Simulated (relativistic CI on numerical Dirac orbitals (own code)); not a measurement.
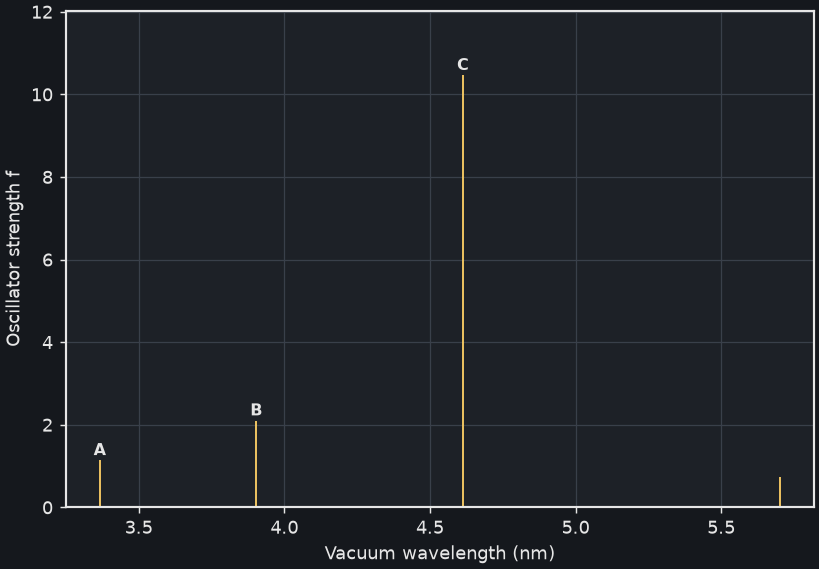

Absorption lines from the lowest level (oscillator strengths f) for Rg XXXIV (Rg³³⁺). A: 5s² 5p⁶ 5d⁹ 6p [(5d₅/₂)⁵ 6p₃/₂] J = 1 ← 5s² 5p⁶ 5d¹⁰ ¹S₀, 3.366 nm, f = 1.1; B: 5s² 5p⁶ 5d⁹ 6p [(5d₃/₂)³ 6p₁/₂] J = 1 ← 5s² 5p⁶ 5d¹⁰ ¹S₀, 3.904 nm, f = 2.1; C: 5s² 5p⁶ 5d⁹ 5f ¹P°₁ ← 5s² 5p⁶ 5d¹⁰ ¹S₀, 4.614 nm, f = 10. The strongest, C, lies in the soft X-ray region.

Rg³³⁺: relativistic CI calculation

System: Rg³³⁺.
Method: Dirac-Coulomb-Breit CI, KLI orbitals optimised for each configuration, model QED (radiative potential, 1s self-energy scaled to tabulated hydrogen-like ionisation energies) (relativistic CI on numerical Dirac orbitals, in-house).

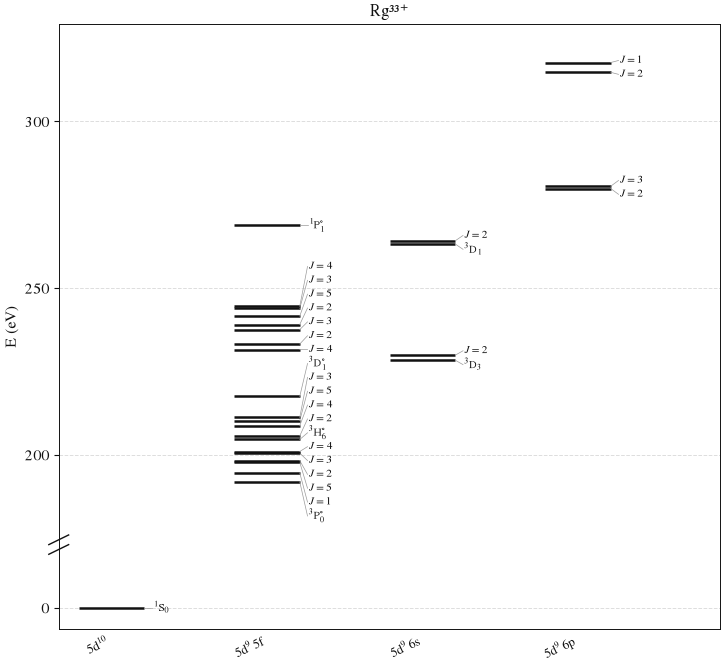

Level diagram of Rg³³⁺ (roentgenium, Z = 111). The lowest level is 5d¹⁰ ¹S₀. The first excited level, 5d⁹ 5f ³P°₀, lies at 192 eV. It is also the lowest level of opposite parity. The levels are close to jj coupling (mean leading weight 65 % in LS and 96 % in jj).

```
Configuration                   Level  E (eV)
         5d¹⁰                     ¹S₀       0
       5d⁹ 5f                    ³P°₀   191.8
       5d⁹ 5f  [(5d₅/₂)⁵ 5f₅/₂] J = 1   194.5
       5d⁹ 5f  [(5d₅/₂)⁵ 5f₅/₂] J = 5   197.7
       5d⁹ 5f  [(5d₅/₂)⁵ 5f₅/₂] J = 2   198.2
       5d⁹ 5f  [(5d₅/₂)⁵ 5f₅/₂] J = 3   200.4
       5d⁹ 5f  [(5d₅/₂)⁵ 5f₅/₂] J = 4   200.9
       5d⁹ 5f                    ³H°₆   204.5
       5d⁹ 5f  [(5d₅/₂)⁵ 5f₇/₂] J = 2   205.6
       5d⁹ 5f  [(5d₅/₂)⁵ 5f₇/₂] J = 4   208.6
       5d⁹ 5f  [(5d₅/₂)⁵ 5f₇/₂] J = 5   210.2
       5d⁹ 5f  [(5d₅/₂)⁵ 5f₇/₂] J = 3   211.1
       5d⁹ 5f                    ³D°₁   217.4
       5d⁹ 6s                     ³D₃   228.3
       5d⁹ 6s     [(5d₅/₂)⁵ 6s] J = 2   229.8
       5d⁹ 5f  [(5d₃/₂)³ 5f₅/₂] J = 4   231.5
       5d⁹ 5f  [(5d₃/₂)³ 5f₅/₂] J = 2   233.2
       5d⁹ 5f  [(5d₃/₂)³ 5f₅/₂] J = 3   237.5
```

These pictures come from the run below.

### Input file
```
atom Rg  Z=111  charge=33  electrons=78
nucleus A=282  rms_radius_fm=6.0522
hamiltonian dirac-coulomb  breit=on  qed=on  c_scale=1
orbitals kli  potential=per-configuration
slater_scale 1
correlation none
mixing on
configurations
  [Xe] 4f14 5d10
  [Xe] 4f14 5d9 5f
  [Xe] 4f14 5d9 6s
  [Xe] 4f14 5d9 5g
  [Kr] 4d10 4f14 5s2 5p5 5d10 5f
  [Xe] 4f14 5d9 6p
  [Kr] 4d10 4f14 5s2 5p5 5d10 5g
  [Kr] 4d10 4f14 5s 5p6 5d10 5f
  [Xe] 4f14 5d9 6d
end
```

Launched within a batch (the task file carries these settings):
```bash
python <driver script> task.json out
```

The program writes its results to a structured record and prints no log; tables and figures of this report are taken from that record.

### Key numbers

- outcome: converged
- lowest level: 5s² 5p⁶ 5d¹⁰ ¹S₀
- first excited level: 5s² 5p⁶ 5d⁹ 5f ³P°₀, 1,547,276 cm⁻¹
- ionisation energy: 1139.999 eV
- levels computed: 103
- SCF iterations: 75
- hardware: 1 thread of Arm Neoverse N1, 54 GiB of memory available, shared host
- wall time: 1.4 s

### Remarks

Limits: only a limited list of configurations is included, so lower levels can be missing; first configuration taken from a lighter isoelectronic ion.
